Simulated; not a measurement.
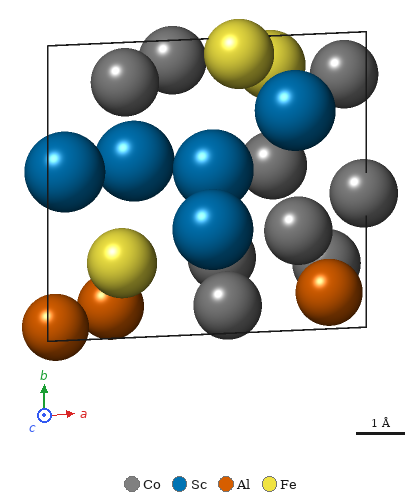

Starting frame of a dynamics run of an amorphous cell of composition Sc5Al3Fe3Co9 (20 atoms in the cell). The picture is a spheres-only view of the simulation cell, seen along the c axis.

Theory: DFT PBE, scalar-relativistic, plane waves, PAW.

Input file:
```yaml
crystal:
  lattice:
    - [6.773293, 0.141481, -0.131923]
    - [0.141481, 6.281528, 0.120683]
    - [-0.131923, 0.120683, 7.023283]
  atoms:
    - { symbol: Co, position: [0.5460280816, 0.2581452559, 0.2200758404] }
    - { symbol: Co, position: [0.7065150781, 0.5624105571, 0.1256453527] }
    - { symbol: Co, position: [0.9922150384, 0.4535848717, 0.9207847625] }
    - { symbol: Co, position: [0.5646762809, 0.0946040918, 0.5608003003] }
    - { symbol: Co, position: [0.7868815437, 0.3368002272, 0.5056666947] }
    - { symbol: Co, position: [0.2420529107, 0.8652539188, 0.7117847379] }
    - { symbol: Co, position: [0.8752347748, 0.2232683852, 0.18960632] }
    - { symbol: Co, position: [0.3911131484, 0.9327368205, 0.3216821659] }
    - { symbol: Co, position: [0.930448636, 0.8596197775, 0.0495301948] }
    - { symbol: Sc, position: [0.518213533, 0.3536479161, 0.8562902079] }
    - { symbol: Sc, position: [0.270960334, 0.5969326558, 0.0523593949] }
    - { symbol: Sc, position: [0.7768548937, 0.7442247898, 0.7249462452] }
    - { symbol: Sc, position: [0.0530854397, 0.570450259, 0.3617517249] }
    - { symbol: Sc, position: [0.5194307913, 0.5559946189, 0.4585643385] }
    - { symbol: Al, position: [0.0238821416, 0.0463823301, 0.4560482014] }
    - { symbol: Al, position: [0.8833863122, 0.1237244627, 0.8123090474] }
    - { symbol: Al, position: [0.1964562677, 0.1092871335, 0.0118953753] }
    - { symbol: Fe, position: [0.2327888092, 0.2534430905, 0.6984436404] }
    - { symbol: Fe, position: [0.6004788428, 0.9439070186, 0.9813507814] }
    - { symbol: Fe, position: [0.6992485645, 0.9016918221, 0.2842415161] }
  symmetry: { detect: false }
basis:
  ecutwfc: 420
  xc_grid: 1
kpoints:
  mp_grid: { grid: [1, 1, 1], shift: [0.25, 0.25, 0.25] }
hamiltonian:
  xc: pbe
scf:
  occupations: { method: fermi_dirac, width: 0.2077 }
  lower_state_search: "off"
  convergence: { dr2_threshold: 1.0e-05 }
output:
  forces: true
  stress: true
md:
  timestep: 3.0
  n_steps: 93
  ensemble: nvt_langevin
  friction: 0.03
  temperature: 2410.0
  initial_velocities: maxwell_boltzmann
  seed: 97989
```

Run as
```bash
dft run input.yaml --threads 2 --pin off --max-ram 5120MiB --backend cpu --events-out ev --progress --plain --runs-dir out
```

What does the trajectory do?

Answer. The mean temperature in the second half is 2431 K (standard deviation 437 K). The potential energy still changes at the end, so equilibrium isn't shown. The potential energy in the second half lies on average 110 meV per atom above the first frame. The mean pressure there is 3.8 GPa. Root-mean-square distances from the starting positions over the second half, with the common drift of all atoms taken out: Co 0.65 Å, Sc 0.58 Å, Fe 0.50 Å, Al 0.37 Å. Against the typical shortest distance between atoms in the first frame, about 2.3 Å these are large excursions, but over 279 fs one can't yet tell strong vibration from the start of diffusion.

Along the run (each row but the first and the last is the mean over the interval that it begins):

| time (fs) | potential energy (meV/atom) | T (K) | p (GPa) |
| --- | --- | --- | --- |
| 0.0 | 0.0 | 2290 | 0.6 |
| 27.0 | 29.3 | 2365 | 1.5 |
| 54.0 | 51.6 | 1813 | -0.9 |
| 81.0 | 19.6 | 2466 | -1.7 |
| 108.0 | 72.5 | 1965 | -0.9 |
| 135.0 | 97.5 | 1947 | 1.2 |
| 162.0 | 67.8 | 2881 | 2.7 |
| 189.0 | 105.2 | 2650 | 3.8 |
| 216.0 | 108.3 | 2601 | 3.9 |
| 243.0 | 153.5 | 2058 | 5.6 |
| 270.0 | 153.3 | 2233 | 6.4 |

The paths of the atoms:

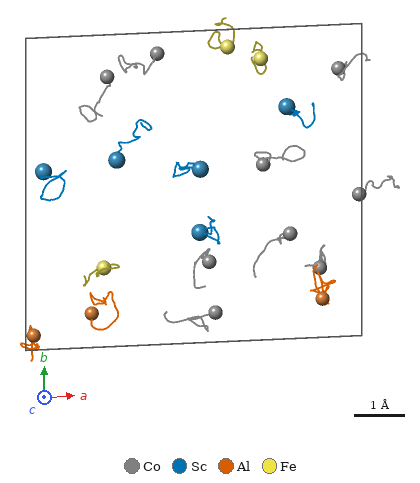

Limits of the set-up: the k-point mesh may be coarse for a cell with partly filled bands; the periodic images lie only 6.3 Å apart, so the values are limited by the cell's size.

Cost: the PBE dynamics run behind this (20 atoms in its input) took 4.8 min on 2 threads of Arm Neoverse V2, with a peak memory of 0.64 GiB. The host was shared with other jobs. The program was a development build.
